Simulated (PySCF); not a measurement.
**CH12Si4, SMILES `[SiH3]C([SiH3])([SiH3])[SiH3]`: what the electrons do**

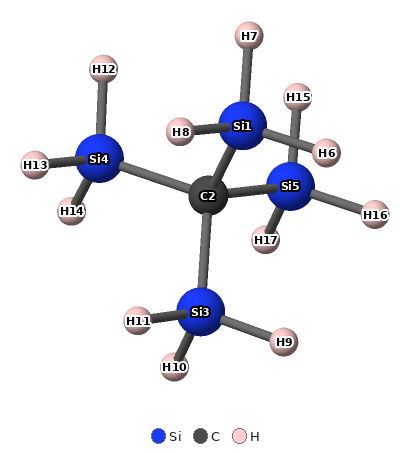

The molecule, with its atoms numbered as below. No frequency check shows the geometry to be a minimum.

Cartesian coordinates (Å):

```
Si1      1.0832   -0.1172   -1.5637
C2      -0.0004   -0.0004   -0.0004
Si3      1.0931   -0.2154    1.5464
Si4     -0.8527    1.7040    0.0565
Si5     -1.3235   -1.3713   -0.0389
H6       1.7507   -1.4208   -1.6315
H7       0.2660    0.0455   -2.7701
H8       2.1111    0.9305   -1.5567
H9       1.7592   -1.5212    1.5288
H10      0.2808   -0.1305    2.7661
H11      2.1205    0.8292    1.6006
H12     -1.7004    1.8954   -1.1243
H13      0.1470    2.7781    0.0888
H14     -1.6941    1.8199    1.2516
H15     -2.1774   -1.2279   -1.2242
H16     -0.6924   -2.6944   -0.0854
H17     -2.1711   -1.3035    1.1555
```

Part 1: Bonding charge

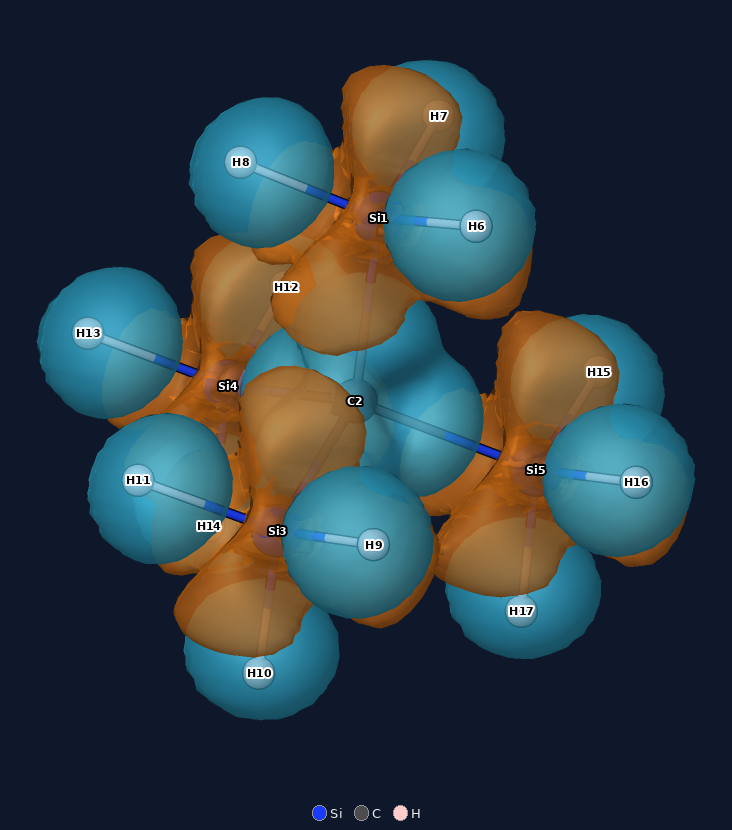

Deformation density (molecule less spherical, spin-averaged free atoms at the same positions), surfaces at ±0.05 e/Å³; light blue: gain, orange: loss.

Method: B3LYP/def2-SVPD; geometry: GFN2-xTB; program: PySCF.

Question: How much density has each bond gained at its critical point, relative to the free atoms?

Answer: Si3–H9, Si3–H11, Si4–H12, Si5–H17 and 8 more like them: +0.17 e/Å³ at the bond critical point (bond length 1.47 Å). C2–Si5, Si1–C2, C2–Si3 and C2–Si4: +0.10 e/Å³ at the bond critical point (bond length 1.91 Å); up to 0.6 Å beside the axis the gain reaches +0.29 e/Å³. In all, 4.0 electrons gather in the regions of gain relative to the promolecule. A small or negative value marks a very polar bond, one between electron-rich atoms, whose free-atom densities already overlap strongly, a long bond to a heavier atom, or a closed-shell contact such as a hydrogen bond.

Question: Where do the Hirshfeld charges lie?

Answer: The highest Hirshfeld charge is on Si1, Si3, Si4 and Si5 (+0.32 e), the lowest on C2 (−0.30 e).

Part 2: Local ionisation energy

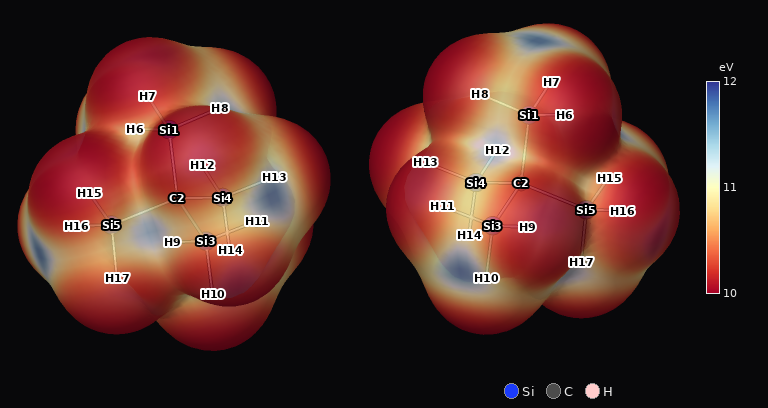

Average local ionisation energy on the surface of electron density 0.001 a.u. (back view left, front view right).

Question: Locate the minima of the map.

Answer: The lowest value is 10.0 eV, 1.5 Å from H10, and at like points elsewhere. For comparison, the highest occupied orbital lies at −8.6 eV.

Question: What volume does the surface enclose, and what is the dipole moment?

Answer: About 210 Å³; the dipole moment is 0.0 D.

Part 3: In an electric field

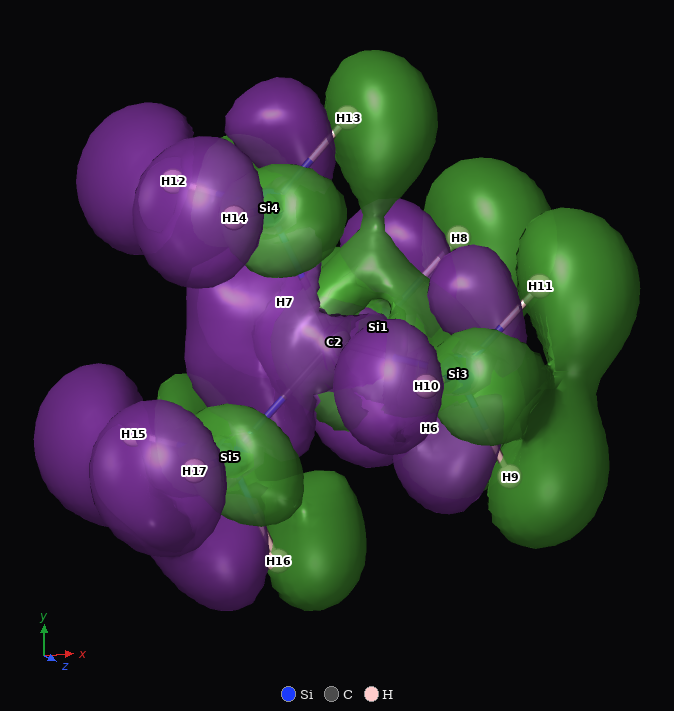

Change of the electron density in a uniform field of 0.21 V/Å, surfaces at ±0.001 e/Å³ (purple: gain, green: loss).

Computed with PySCF, B3LYP/def2-SVPD, geometry: GFN2-xTB.

Question: Along which Cartesian direction does the field point?

Answer: Along +x: electrons gather on the −x side, against the field.

Question: How large is the response?

Answer: The induced dipole is 1.22 D (along the field); α along this axis, from the fields in both directions, is 120 bohr³ (17.8 Å³).

Question: Which atoms gain and lose the most charge?

Answer: Electrons gather most on H15 and H17 alike (Hirshfeld charge changes by −0.008 e) and leave H8 and H11 alike most (+0.009 e); 0.104 electrons are displaced in all.

The PySCF runs shown took 51 s and 2.3 min on 1 thread of Arm Neoverse V2, on a shared host.
